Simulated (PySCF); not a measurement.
NMR shielding calculation of C₄H₆O₂

- system: C₄H₆O₂ (3-butenoic acid), SMILES C=CCC(=O)O
- method: GIAO PBE0/cc-pVDZ NMR shielding, non-relativistic, gas phase (PySCF 2.14.0)

The geometry comes from this level: GFN2-xTB. Figures and captions count atoms from 1; the log counts them from 0 in places.

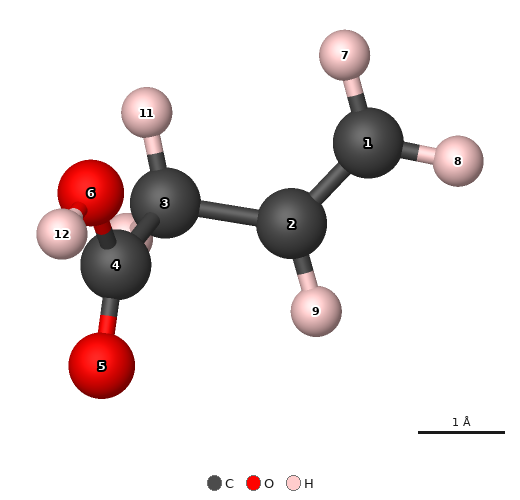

Figure 1. The input geometry (ball-and-stick view, seen at a tilt; atoms are numbered from 1 in the order of the input).

## Results in brief

```tsv
quantity	value
outcome	converged
total energy	−306.148962 hartree
HOMO	−7.43 eV
LUMO	0.03 eV
dipole moment	1.53 D
isotropic shielding, C	33.6 to 155.3 ppm
isotropic shielding, O	−58.0 to 147.8 ppm
isotropic shielding, H	25.5 to 28.7 ppm
hardware	1 CPU thread, shared host
wall time	12 s
peak memory	0.55 GiB
```

## Remarks

Settings chosen away from the usual ones: PBE0/cc-pVDZ.

## The input
```
{"job": {"kind": "nmr", "xc": "PBE0", "basis": "cc-pVDZ", "pop": false}, "charge": 0, "multiplicity": 1}
C     -1.949841     0.463975     0.020318
C     -0.966609    -0.292037    -0.427810
C      0.213730    -0.712284     0.400766
C      1.453980    -0.090770    -0.199820
O      1.999093    -0.449780    -1.207001
O      1.876382     0.956672     0.517596
H     -1.972641     0.824498     1.035689
H     -2.777840     0.746798    -0.606460
H     -0.950470    -0.640928    -1.451156
H      0.320147    -1.798003     0.359808
H      0.104408    -0.376372     1.430809
H      2.650861     1.367547     0.101235
```

The first line tells a small driver script what to run in PySCF; the rest is the geometry in Å.

Run as:
```bash
OMP_NUM_THREADS=1 python <driver script> task.json out
```

## Output
```
coarse grid: 10240 points
cycle   1  E = -305.9775823069  dE =  9.849e-01  |g| = 9.191e-01  |ddm| = 6.464e+00
cycle   2  E = -305.6731222262  dE =  3.045e-01  |g| = 1.570e+00  |ddm| = 2.997e+00
cycle   3  E = -306.1272825604  dE = -4.542e-01  |g| = 2.829e-01  |ddm| = 1.944e+00
cycle   4  E = -306.1426452668  dE = -1.536e-02  |g| = 6.888e-02  |ddm| = 3.944e-01
cycle   5  E = -306.1434044336  dE = -7.592e-04  |g| = 2.259e-02  |ddm| = 1.008e-01
cycle   6  E = -306.1435223363  dE = -1.179e-04  |g| = 4.710e-03  |ddm| = 3.972e-02
cycle   7  E = -306.1435262984  dE = -3.962e-06  |g| = 2.253e-03  |ddm| = 8.215e-03
final grid: 99480 points
cycle   8  E = -306.1489343575  dE = -1.153e-05  |g| = 1.126e-02  |ddm| = 5.178e-02
cycle   9  E = -306.1488849947  dE =  4.936e-05  |g| = 1.918e-02  |ddm| = 3.867e-02
cycle  10  E = -306.1489613124  dE = -7.632e-05  |g| = 2.343e-03  |ddm| = 2.398e-02
cycle  11  E = -306.1489624692  dE = -1.157e-06  |g| = 3.710e-04  |ddm| = 3.264e-03
cycle  12  E = -306.1489624932  dE = -2.406e-08  |g| = 1.135e-04  |ddm| = 5.857e-04
cycle  13  E = -306.1489624959  dE = -2.698e-09  |g| = 4.153e-05  |ddm| = 1.972e-04
cycle  14  E = -306.1489624963  dE = -4.035e-10  |g| = 1.121e-05  |ddm| = 6.838e-05
```

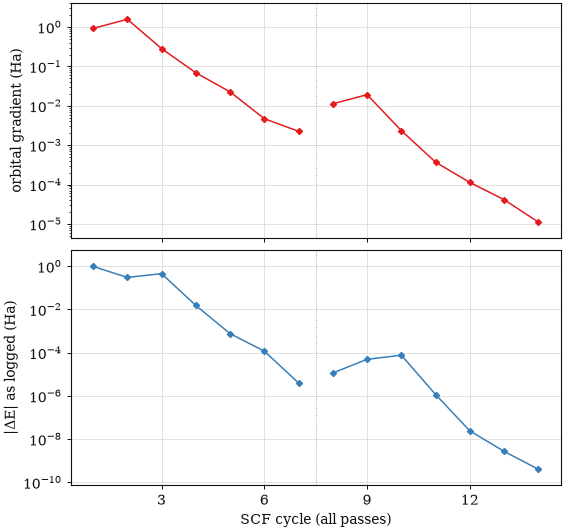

Figure 2. Convergence of the self-consistent field: orbital gradient and size of the energy change against the SCF cycle. The dotted line marks the change from a coarse to the final integration grid. The first 7 cycles use a coarse grid, the final grid takes over at cycle 8, and the field converges after 14 cycles in all.

```
converged SCF energy = -306.1489624963

GIAO shielding tensors (ppm)
atom      isotropic    diamagn.    paramagn.     s11        s22        s33       span
  0 C       81.261     254.572    -173.310    -21.821     94.431    171.174    192.996
  1 C       65.321     252.878    -187.558    -44.817     71.674    169.105    213.922
  2 C      155.318     249.819     -94.501    142.020    154.687    169.246     27.226
  3 C       33.637     254.040    -220.403    -64.475     69.401     95.985    160.460
  4 O      -58.024     402.072    -460.096   -281.151   -182.362    289.443    570.594
  5 O      147.779     385.582    -237.803     12.089    164.198    267.049    254.960
  6 H       26.283      32.650      -6.367     22.976     25.941     29.932      6.956
  7 H       26.387      29.637      -3.251     23.719     25.637     29.804      6.085
  8 H       25.507      32.146      -6.639     23.162     24.990     28.370      5.208
  9 H       28.723      29.808      -1.085     26.376     27.146     32.647      6.271
 10 H       28.747      32.714      -3.967     26.365     28.874     31.004      4.639
 11 H       26.520      30.132      -3.613     20.728     24.248     34.583     13.855
```

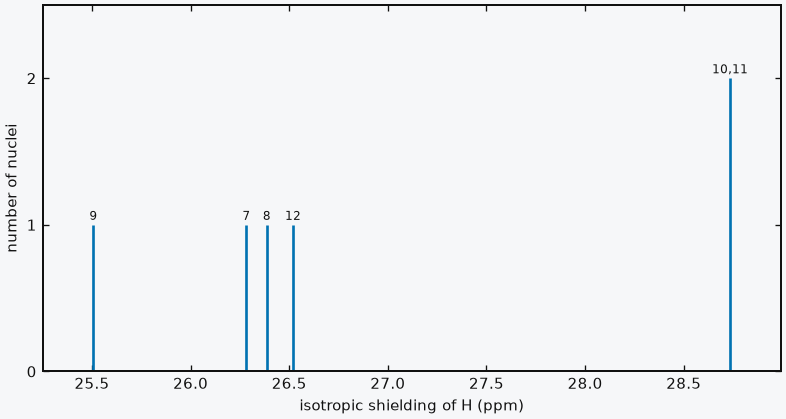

Figure 3. Isotropic shieldings of the hydrogen nuclei in this fixed geometry, labelled by atom number; shielding grows to the right, so chemical shift grows to the left. The least shielded is H9 (25.5 ppm), the most shielded H11 (28.7 ppm).

Hardware used: one thread of Arm Neoverse N1. The machine was shared with other jobs.
